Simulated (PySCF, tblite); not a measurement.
# C₅H₅FO: bond homolysis, part 2 of 3

tblite 0.8.0 and PySCF 2.14.0. Atoms count from 0. Earlier steps stand in the parts before.

## (9) Single point (C5H4FO radical): B3LYP-D3(BJ)/def2-TZVP

Geometry: PBE0-D3(BJ)/def2-SVP.

The job: settings as JSON, then the geometry in Å.

```
{"job": {"kind": "sp", "xc": "B3LYP", "basis": "def2-TZVP", "d3": "d3bj", "grid": 2}, "charge": 0, "multiplicity": 2}
C      2.510957    -0.136514    -0.304488
C      1.304825    -0.168851    -0.400777
C     -0.149324    -0.197296    -0.487124
F     -0.521622    -0.628068    -1.750114
C     -0.913873     0.966508     0.033263
O     -1.654422     0.272817     0.941490
C     -0.936511    -0.935029     0.623360
H      3.582119    -0.106421    -0.222845
H     -1.151392     1.980752    -0.284866
H     -1.601237    -1.714196     0.224881
H     -0.349059    -1.298018     1.477975
```

Output:

```text
coarse grid: 10088 points
cycle   1  E = -367.8744175142  dE =  1.140e+00  |g| = 5.604e-01  |ddm| = 2.531e+00
cycle   2  E = -367.6646481033  dE =  2.098e-01  |g| = 9.708e-01  |ddm| = 2.106e+00
cycle   3  E = -367.9790808012  dE = -3.144e-01  |g| = 1.298e-01  |ddm| = 1.456e+00
cycle   4  E = -367.9845958620  dE = -5.515e-03  |g| = 7.209e-02  |ddm| = 2.362e-01
cycle   5  E = -367.9865993878  dE = -2.004e-03  |g| = 3.114e-02  |ddm| = 9.809e-02
cycle   6  E = -367.9870539038  dE = -4.545e-04  |g| = 7.604e-03  |ddm| = 2.974e-02
cycle   7  E = -367.9870774809  dE = -2.358e-05  |g| = 3.507e-03  |ddm| = 1.055e-02
cycle   8  E = -367.9870828617  dE = -5.381e-06  |g| = 1.117e-03  |ddm| = 5.221e-03
final grid: 100344 points
cycle   9  E = -367.9860841270  dE = -5.195e-05  |g| = 4.578e-03  |ddm| = 7.533e-02
cycle  10  E = -367.9860746666  dE =  9.460e-06  |g| = 7.147e-03  |ddm| = 1.180e-02
cycle  11  E = -367.9860914451  dE = -1.678e-05  |g| = 7.143e-04  |ddm| = 7.779e-03
cycle  12  E = -367.9860915936  dE = -1.485e-07  |g| = 3.114e-04  |ddm| = 1.229e-03
cycle  13  E = -367.9860916214  dE = -2.776e-08  |g| = 1.875e-04  |ddm| = 4.318e-04
cycle  14  E = -367.9860916380  dE = -1.661e-08  |g| = 3.594e-05  |ddm| = 3.235e-04
cycle  15  E = -367.9860916385  dE = -5.141e-10  |g| = 2.099e-05  |ddm| = 5.489e-05
converged SCF energy = -367.9860916385
```

It took 41 s on 1 thread of Intel Xeon at 2.70GHz, shared host.

## (10) Geometry optimisation with GFN2-xTB

This step treats C2H radical, labelled `[C]#C` (the label fixes atoms and charge, not where charge and spin sit).

The job: settings as JSON, then the geometry in Å.

```
{"job": {"kind": "relax", "xc": "GFN2-xTB", "basis": "xTB"}, "charge": 0, "multiplicity": 2}
C      2.518200    -0.353200    -0.502200
C      1.282200    -0.298900    -0.496100
H      3.593200    -0.391100    -0.518100
```

Output:

```text
step      E/eV     max force
  0    -124.45837    4.518
  1    -124.15327   12.101
  2    -124.56255    1.212
  3    -124.57020    0.351
  4    -124.57109    0.028
  5    -124.57109    0.010
```

Relaxation path: (the energy doesn't fall at every step)

| step | energy from step 0 (eV) | largest force (eV/Å) |
| --- | --- | --- |
| 0 | 0.0000 | 4.5184 |
| 1 | 0.3051 | 12.1008 |
| 2 | -0.1042 | 1.2123 |
| 3 | -0.1118 | 0.3515 |
| 4 | -0.1127 | 0.0277 |
| 5 | -0.1127 | 0.0097 |

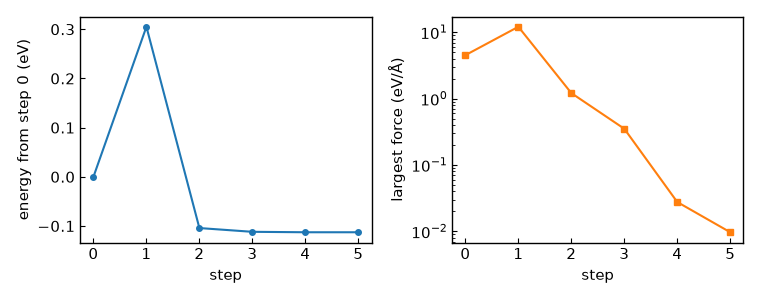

Energy and force, step by step.

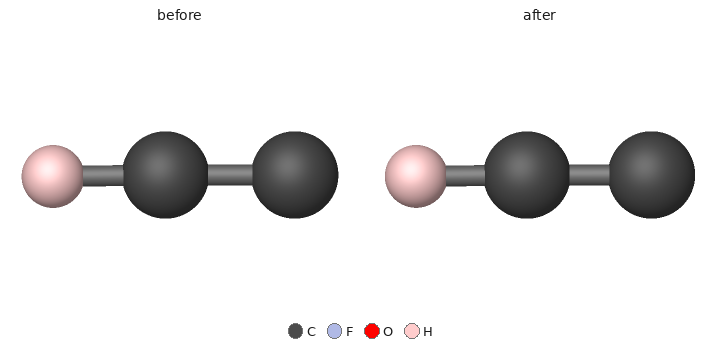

Before and after, at one scale.

Distances of close pairs at the start and the end, largest changes first:

| bond | before (Å) | after (Å) | change (Å) |
| --- | --- | --- | --- |
| C0–C1 | 1.237 | 1.192 | -0.045 |
| C0–H2 | 1.076 | 1.059 | -0.017 |

The final coordinates are the input of the step that follows.

## (11) Harmonic vibrations with GFN2-xTB

The job: settings as JSON, then the geometry in Å.

```
{"job": {"kind": "ir", "xc": "GFN2-xTB", "basis": "xTB"}, "charge": 0, "multiplicity": 2}
C      2.508675    -0.352171    -0.502786
C      1.317896    -0.300647    -0.496093
H      3.566914    -0.390339    -0.517477
```

Output:

```text
mode    cm-1     km/mol
  1     397.6      5.54
  2     397.7      5.54
  3    2203.8      0.67
  4    3231.1     27.09
ZPE 37.264  H(298)-E 47.578  G(298)-E -15.677 kJ/mol  S 212.16 J/(mol K)
```

The strongest bands and the atoms that carry them (share of the mass-weighted mode):

| cm⁻¹ | km/mol | atoms |
| --- | --- | --- |
| 398 | 5.5 | H2 73 %, C0 22 % |
| 398 | 5.5 | H2 73 %, C0 22 % |
| 2204 | 0.7 | C1 51 %, C0 39 %, H2 10 % |
| 3231 | 27.1 | H2 86 %, C0 13 % |

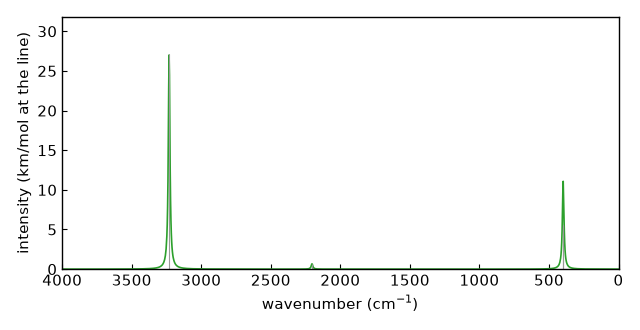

The infrared spectrum from these modes, unscaled. Lines are broadened to a width of 14 cm⁻¹ (Lorentzian).

## (12) Relaxing the molecule at PBE0-D3(BJ)/def2-SVP

This step treats C₂H radical, labelled `[C]#C` (the label fixes atoms and charge, not where charge and spin sit).

The job: settings as JSON, then the geometry in Å.

```
{"job": {"xc": "PBE0", "basis": "def2-SVP", "d3": "d3bj", "grid": 1, "kind": "geom"}, "charge": 0, "multiplicity": 2}
C      2.508675    -0.352171    -0.502786
C      1.317896    -0.300647    -0.496093
H      3.566914    -0.390339    -0.517477
```

Output:

```text
step   0  E = -76.45019756  max force = 0.043623
step   1  E = -76.45123168  max force = 0.003262
step   2  E = -76.45123521  max force = 0.000356
optimisation converged
```

Run time: 1.7 s. Hardware: 1 thread of Intel Xeon at 2.70GHz, shared host.

Step by step:

| step | energy from step 0 (eV) | largest force component (eV/Å) |
| --- | --- | --- |
| 0 | 0.0000 | 2.2432 |
| 1 | -0.0281 | 0.1677 |
| 2 | -0.0282 | 0.0183 |

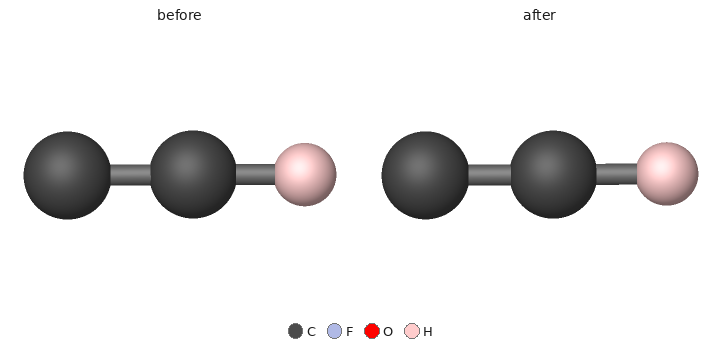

Before and after, at one scale.

Close pairs (by a distance rule), those that changed most:

| bond | before (Å) | after (Å) | change (Å) |
| --- | --- | --- | --- |
| C0–C1 | 1.192 | 1.212 | +0.020 |
| C0–H2 | 1.059 | 1.076 | +0.017 |

Where it ended (Å):

| atom | x (Å) | y (Å) | z (Å) |
| --- | --- | --- | --- |
| C0 | 2.5099 | -0.3497 | -0.5057 |
| C1 | 1.2988 | -0.2977 | -0.4963 |
| H2 | 3.5850 | -0.3957 | -0.5143 |

| at the end point | value |
| --- | --- |
| point group (found at 0.08 Å tolerance) | Cinfv |
| rotational constants (GHz, main isotopes) | 43.738, 43.738 |
| dipole moment (D) | 0.75 |
| ⟨S²⟩ | 0.792 |

## (13) Relaxing the molecule with GFN2-xTB

This step treats C3H4FO radical, labelled `F[C]1COC1` (the label fixes atoms and charge, not where charge and spin sit).

The job: settings as JSON, then the geometry in Å.

```
{"job": {"kind": "relax", "xc": "GFN2-xTB", "basis": "xTB"}, "charge": 0, "multiplicity": 2}
C     -0.142900    -0.248700    -0.423900
F     -0.710200    -0.866100    -1.533000
C     -0.794000     1.116800    -0.144000
O     -1.433200     0.663400     1.019700
C     -0.856000    -0.645500     0.906900
H     -0.122000     1.953700     0.027600
H     -1.530600     1.408600    -0.946800
H     -1.586300    -1.431600     0.746800
H     -0.170100    -0.913700     1.725500
```

Output:

```text
step      E/eV     max force
  0    -466.23684    2.748
  1    -466.39203    1.464
  2    -466.44959    0.521
  3    -466.46137    0.487
  4    -466.48782    0.302
  5    -466.49845    0.326
  6    -466.50999    0.352
  7    -466.52193    0.338
  8    -466.53524    0.333
  9    -466.54480    0.241
 10    -466.55014    0.184
 11    -466.55338    0.155
 12    -466.55541    0.119
 13    -466.55640    0.108
 14    -466.55727    0.096
 15    -466.55843    0.109
 16    -466.55997    0.126
 17    -466.56194    0.130
 18    -466.56407    0.145
 19    -466.56590    0.164
 20    -466.56766    0.164
 21    -466.56963    0.126
 22    -466.57126    0.131
 23    -466.57224    0.088
 24    -466.57263    0.027
 25    -466.57269    0.018
 26    -466.57272    0.019
 27    -466.57274    0.015
 28    -466.57277    0.011
 29    -466.57279    0.013
 30    -466.57280    0.010
```

Step by step:

| step | energy from step 0 (eV) | largest force (eV/Å) |
| --- | --- | --- |
| 0 | 0.0000 | 2.7478 |
| 1 | -0.1552 | 1.4643 |
| 2 | -0.2128 | 0.5207 |
| 3 | -0.2245 | 0.4868 |
| 4 | -0.2510 | 0.3025 |
| 5 | -0.2616 | 0.3260 |
| 6 | -0.2732 | 0.3521 |
| 7 | -0.2851 | 0.3381 |
| 8 | -0.2984 | 0.3330 |
| 9 | -0.3080 | 0.2414 |
| 10 | -0.3133 | 0.1836 |
| 11 | -0.3165 | 0.1547 |
| 12 | -0.3186 | 0.1191 |
| 13 | -0.3196 | 0.1076 |
| 14 | -0.3204 | 0.0961 |
| 15 | -0.3216 | 0.1088 |
| 16 | -0.3231 | 0.1256 |
| 17 | -0.3251 | 0.1304 |
| 18 | -0.3272 | 0.1448 |
| 19 | -0.3291 | 0.1644 |
| 20 | -0.3308 | 0.1641 |
| 21 | -0.3328 | 0.1258 |
| 22 | -0.3344 | 0.1308 |
| 23 | -0.3354 | 0.0879 |
| 24 | -0.3358 | 0.0272 |
| 25 | -0.3359 | 0.0185 |
| 26 | -0.3359 | 0.0186 |
| 27 | -0.3359 | 0.0150 |
| 28 | -0.3359 | 0.0112 |
| 29 | -0.3360 | 0.0127 |
| 30 | -0.3360 | 0.0097 |

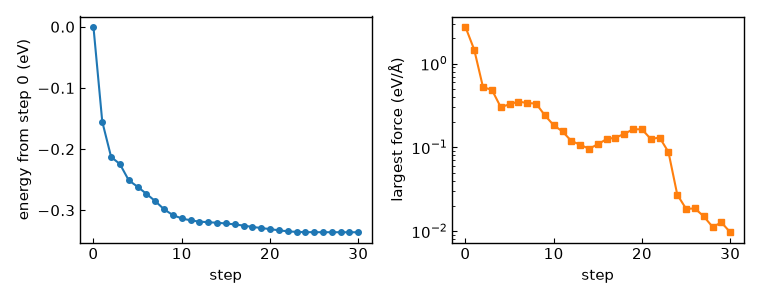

Energy and force, step by step.

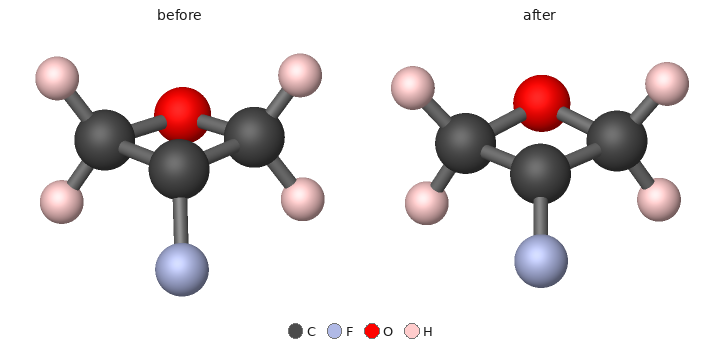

The geometry before (left) and after (right).

Close pairs (by a distance rule), those that changed most:

| bond | before (Å) | after (Å) | change (Å) |
| --- | --- | --- | --- |
| C0–C4 | 1.561 | 1.493 | -0.068 |
| C0–C2 | 1.538 | 1.493 | -0.046 |
| C0–F1 | 1.390 | 1.347 | -0.043 |
| C2–H6 | 1.128 | 1.099 | -0.029 |
| C2–O3 | 1.403 | 1.430 | +0.027 |
| C4–H7 | 1.085 | 1.099 | +0.014 |
| C4–H8 | 1.101 | 1.094 | -0.007 |
| C2–H5 | 1.087 | 1.094 | +0.007 |

The end geometry stands in the next job.

## (14) Infrared spectrum with GFN2-xTB

The job: settings as JSON, then the geometry in Å.

```
{"job": {"kind": "ir", "xc": "GFN2-xTB", "basis": "xTB"}, "charge": 0, "multiplicity": 2}
C     -0.264104    -0.230041    -0.409050
F     -0.383369    -0.910773    -1.565719
C     -0.831240     1.130187    -0.172345
O     -1.258521     0.698462     1.122276
C     -0.872894    -0.658050     0.884894
H     -0.131043     1.968620    -0.113955
H     -1.669392     1.407075    -0.826616
H     -1.734103    -1.334597     0.797541
H     -0.200741    -1.033934     1.661746
```

Output:

```text
mode    cm-1     km/mol
  1     185.9     17.45
  2     313.7     11.58
  3     371.5     13.61
  4     665.3     14.82
  5     835.7      0.99
  6     921.7     42.36
  7     985.9     11.78
  8    1043.7      0.93
  9    1047.9      2.46
 10    1050.3     48.07
 11    1075.6      7.82
 12    1146.4     27.16
 13    1196.6     41.80
 14    1219.3      4.47
 15    1328.1    182.94
 16    1422.1      5.71
 17    1433.7      9.60
 18    2857.1     19.81
 19    2858.0     24.10
 20    2931.6      5.62
 21    2932.7     24.94
ZPE 166.417  H(298)-E 181.072  G(298)-E 92.352 kJ/mol  S 297.57 J/(mol K)
```

Which atoms move in the most intense modes:

| cm⁻¹ | km/mol | atoms |
| --- | --- | --- |
| 922 | 42.4 | C4 23 %, C2 23 %, O3 17 %, H5 14 % |
| 1050 | 48.1 | O3 47 %, C4 26 %, C2 24 % |
| 1146 | 27.2 | C0 51 % |
| 1197 | 41.8 | H5 19 %, H8 19 %, C2 12 %, C4 12 % |
| 1328 | 182.9 | C0 63 %, F1 11 % |
| 2857 | 19.8 | H6 87 % |
| 2858 | 24.1 | H7 87 % |
| 2933 | 24.9 | H8 63 %, H5 26 % |

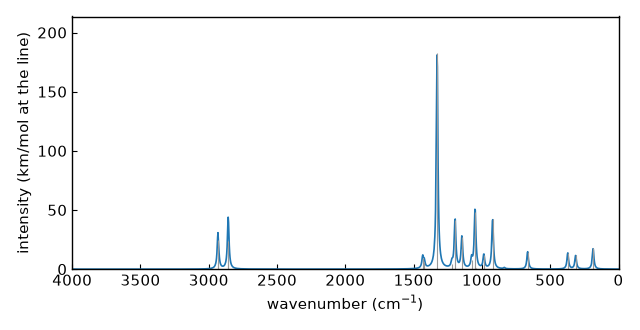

The infrared spectrum from these modes, unscaled. Lines are broadened to a width of 14 cm⁻¹ (Lorentzian).

## (15) Geometry optimisation at PBE0-D3(BJ)/def2-SVP

This step treats C₃H₄FO radical, labelled `F[C]1COC1` (the label fixes atoms and charge, not where charge and spin sit).

The job, as its differences from that of step 14:

```diff
@@ -1,2 +1,2 @@
-{"job": {"kind": "ir", "xc": "GFN2-xTB", "basis": "xTB"}, "charge": 0, "multiplicity": 2}
+{"job": {"xc": "PBE0", "basis": "def2-SVP", "d3": "d3bj", "grid": 1, "kind": "geom"}, "charge": 0, "multiplicity": 2}
 C     -0.264104    -0.230041    -0.409050
```

Output:

```text
step   0  E = -291.14787910  max force = 0.018675
step   1  E = -291.14626949  max force = 0.012814
step   2  E = -291.14820228  max force = 0.003295
step   3  E = -291.14853595  max force = 0.003441
step   4  E = -291.14856910  max force = 0.004464
step   5  E = -291.14863616  max force = 0.000630
step   6  E = -291.14863986  max force = 0.000249
optimisation converged
```

It took 49 s on 1 thread of Intel Xeon at 2.70GHz, shared host.

Step by step: (the energy doesn't fall at every step)

| step | energy from step 0 (eV) | largest force component (eV/Å) |
| --- | --- | --- |
| 0 | 0.0000 | 0.9603 |
| 1 | 0.0438 | 0.6589 |
| 2 | -0.0088 | 0.1694 |
| 3 | -0.0179 | 0.1769 |
| 4 | -0.0188 | 0.2295 |
| 5 | -0.0206 | 0.0324 |
| 6 | -0.0207 | 0.0128 |

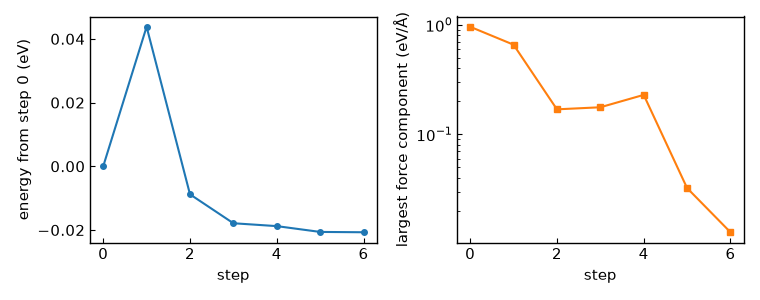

Energy and force, step by step.

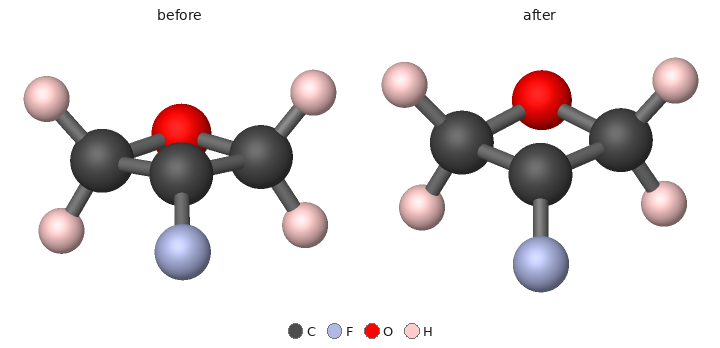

The geometry before (left) and after (right).

Close pairs (by a distance rule), those that changed most:

| bond | before (Å) | after (Å) | change (Å) |
| --- | --- | --- | --- |
| C0–F1 | 1.347 | 1.325 | -0.022 |
| C4–H8 | 1.094 | 1.105 | +0.011 |
| C2–H5 | 1.094 | 1.105 | +0.011 |
| C4–H7 | 1.099 | 1.109 | +0.011 |
| C2–H6 | 1.099 | 1.109 | +0.010 |
| C0–C2 | 1.493 | 1.499 | +0.006 |
| C0–C4 | 1.493 | 1.499 | +0.006 |
| C2–O3 | 1.430 | 1.430 | +0.000 |

Where it ended (Å):

```xyz
9
C3H4FO
C    -0.4238   -0.2930   -0.4990
F    -0.8301   -0.9423   -1.5804
C    -0.7720    1.1293   -0.1805
O    -0.9787    0.7480    1.1827
C    -0.8184   -0.6457    0.9029
H     0.0127    1.8997   -0.2891
H    -1.6965    1.4854   -0.6793
H    -1.7671   -1.2166    0.9699
H    -0.0663   -1.1238    1.5563
```

| at the end point | value |
| --- | --- |
| point group (found at 0.08 Å tolerance) | Cs |
| rotational constants (GHz, main isotopes) | 11.948, 4.601, 3.553 |
| dipole moment (D) | 0.33 |
| ⟨S²⟩ | 0.754 |

## (16) Single point (C₂H radical): B3LYP-D3(BJ)/def2-TZVP

Geometry: PBE0-D3(BJ)/def2-SVP.

The job: settings as JSON, then the geometry in Å.

```
{"job": {"kind": "sp", "xc": "B3LYP", "basis": "def2-TZVP", "d3": "d3bj", "grid": 2}, "charge": 0, "multiplicity": 2}
C      2.509934    -0.349651    -0.505724
C      1.298807    -0.297674    -0.496318
H      3.584984    -0.395726    -0.514289
```

Output:

```text
coarse grid: 2792 points
cycle   1  E = -76.6107114560  dE =  1.662e-01  |g| = 2.432e-01  |ddm| = 1.120e+00
cycle   2  E = -76.5695131292  dE =  4.120e-02  |g| = 3.704e-01  |ddm| = 3.854e-01
cycle   3  E = -76.6329492833  dE = -6.344e-02  |g| = 1.251e-01  |ddm| = 2.367e-01
cycle   4  E = -76.6414643499  dE = -8.515e-03  |g| = 1.727e-02  |ddm| = 7.653e-02
cycle   5  E = -76.6417752853  dE = -3.109e-04  |g| = 5.278e-03  |ddm| = 1.813e-02
cycle   6  E = -76.6418600168  dE = -8.473e-05  |g| = 2.990e-03  |ddm| = 9.792e-03
cycle   7  E = -76.6419067247  dE = -4.671e-05  |g| = 6.075e-04  |ddm| = 1.290e-02
cycle   8  E = -76.6419079919  dE = -1.267e-06  |g| = 1.222e-04  |ddm| = 2.184e-03
final grid: 27792 points
cycle   9  E = -76.6405547348  dE = -7.223e-06  |g| = 1.370e-03  |ddm| = 1.357e-02
cycle  10  E = -76.6405541802  dE =  5.546e-07  |g| = 1.749e-03  |ddm| = 1.693e-03
cycle  11  E = -76.6405554357  dE = -1.256e-06  |g| = 7.117e-04  |ddm| = 1.114e-03
cycle  12  E = -76.6405557145  dE = -2.787e-07  |g| = 1.045e-04  |ddm| = 4.342e-04
cycle  13  E = -76.6405557322  dE = -1.776e-08  |g| = 4.480e-05  |ddm| = 1.318e-04
cycle  14  E = -76.6405557417  dE = -9.437e-09  |g| = 1.648e-05  |ddm| = 1.466e-04
converged SCF energy = -76.6405557417
```

It took 1.6 s on 1 thread of Intel Xeon at 2.70GHz, shared host.

## (17) Single point (C3H4FO radical): B3LYP-D3(BJ)/def2-TZVP

Geometry: PBE0-D3(BJ)/def2-SVP.

The job: settings as JSON, then the geometry in Å.

```
{"job": {"kind": "sp", "xc": "B3LYP", "basis": "def2-TZVP", "d3": "d3bj", "grid": 2}, "charge": 0, "multiplicity": 2}
C     -0.423759    -0.292994    -0.498998
F     -0.830139    -0.942266    -1.580400
C     -0.772023     1.129313    -0.180465
O     -0.978722     0.748012     1.182692
C     -0.818416    -0.645735     0.902944
H      0.012662     1.899663    -0.289133
H     -1.696486     1.485447    -0.679267
H     -1.767058    -1.216565     0.969863
H     -0.066306    -1.123790     1.556283
```

Output:

```text
coarse grid: 7912 points
cycle   1  E = -291.7189896630  dE =  7.513e-01  |g| = 5.027e-01  |ddm| = 1.719e+00
cycle   2  E = -291.5393951715  dE =  1.796e-01  |g| = 8.772e-01  |ddm| = 1.416e+00
cycle   3  E = -291.8032104269  dE = -2.638e-01  |g| = 6.653e-02  |ddm| = 1.021e+00
cycle   4  E = -291.8045325810  dE = -1.322e-03  |g| = 3.978e-02  |ddm| = 8.060e-02
cycle   5  E = -291.8050057315  dE = -4.732e-04  |g| = 1.102e-02  |ddm| = 3.493e-02
cycle   6  E = -291.8050477586  dE = -4.203e-05  |g| = 4.142e-03  |ddm| = 1.223e-02
cycle   7  E = -291.8050561873  dE = -8.429e-06  |g| = 1.064e-03  |ddm| = 4.986e-03
final grid: 77928 points
cycle   8  E = -291.8050036310  dE = -5.294e-05  |g| = 4.829e-03  |ddm| = 3.053e-02
cycle   9  E = -291.8049936656  dE =  9.965e-06  |g| = 7.152e-03  |ddm| = 7.121e-03
cycle  10  E = -291.8050128072  dE = -1.914e-05  |g| = 8.563e-04  |ddm| = 4.496e-03
cycle  11  E = -291.8050130506  dE = -2.434e-07  |g| = 1.642e-04  |ddm| = 9.542e-04
cycle  12  E = -291.8050130613  dE = -1.076e-08  |g| = 7.410e-05  |ddm| = 1.727e-04
cycle  13  E = -291.8050130632  dE = -1.841e-09  |g| = 3.364e-05  |ddm| = 8.938e-05
converged SCF energy = -291.8050130632
```

Run time: 17 s. Hardware: 1 thread of Intel Xeon at 2.70GHz, shared host.

(Continued in part 3 of 3.)
